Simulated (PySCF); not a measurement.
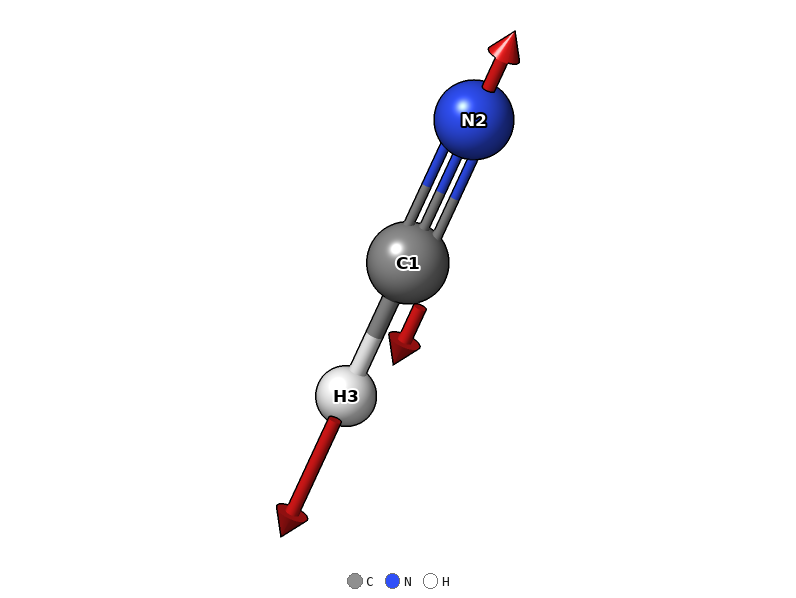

The arrows show one normal mode. Harmonic vibrations computed with RKS-based PBE0, C def2-TZVP, N def2-TZVP, H def2-TZVP; non-relativistic; density fitting (PySCF 2.14.0) at a stationary point of the same level.

Q: What kind of motion is it?

A: Mostly C–N stretching.

Q: At what wavenumber does it lie?

A: 2224 cm⁻¹, symmetry σ+ in C∞v, infrared intensity 1.7 km/mol; it is mode 3 of 4 counted from the lowest.

Timing: the PySCF run behind this (3 atoms in its input) took 9.3 s of wall time on 2 threads of Arm Neoverse N1. The host was shared with other jobs, which can slow a run.
